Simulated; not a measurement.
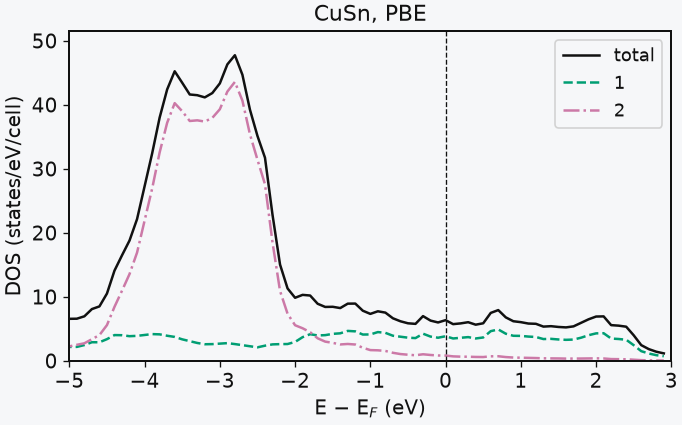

Density of states. Energies are counted from the Fermi level. The partial curves are projected on Löwdin-orthogonalised atomic shells.

Structure: CuSn (amorphous cell), 16 atoms in the cell.

Level of theory: DFT PBE, scalar-relativistic, plane waves, PAW, no spin polarisation, 4×4×5 k mesh, 420 eV cutoff, Gaussian smearing of 0.1 eV.

### The numbered curves are projections. Which is which? The candidates: Cu 3d, Sn 5p.

1 is Sn 5p; 2 is Cu 3d.

### What is the density of states at the Fermi level?

It is a metal. The density of states at the Fermi level is about 6 per eV and cell (mean within 0.25 eV), or 0.38 per atom.

Cost: the PBE single point behind this (16 atoms in its input) took 6.2 min of wall time on 2 threads of Arm Neoverse N1, with a peak memory of 1.7 GiB. The host was shared with other jobs. The program was a development build.
